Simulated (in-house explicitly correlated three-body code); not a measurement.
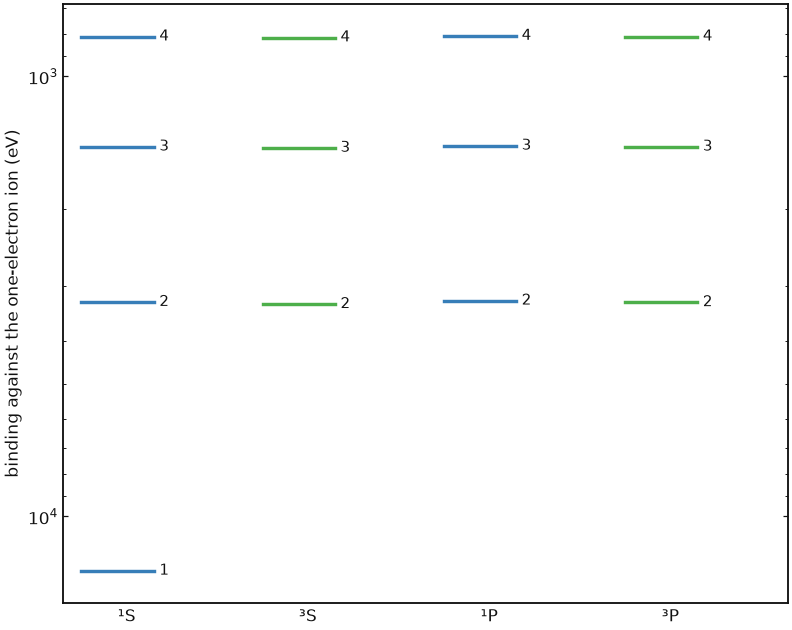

Two electrons around a point charge Z = 31.876. Computed variationally in 260 exponentially correlated functions with an in-house code, non-relativistic, converged to about 10⁻⁸ of the energy. The plot shows the bound S and P states that converged, by term and principal number n, on a logarithmic scale of binding.

Describe the level scheme.

The ground state is bound by 13.29 keV. The n = 2 states drawn run, from the deepest, 2 ³S (3294 eV), 2 ³P (3262 eV), 2 ¹S (3258 eV), 2 ¹P (3235 eV). Exchange puts 2 ³S below 2 ¹S by 36.3 eV and 2 ³P below 2 ¹P by 27.4 eV. Quantum defects n − (Z − 1)/√(2 E(binding)): 2 ³S 0.016, 2 ³P 0.006, 2 ¹S 0.005, 2 ¹P −0.002.

Cost: the calculation behind this took 74 s (wall time) on one thread of Arm Neoverse N1. The host was shared, so the time is rough.
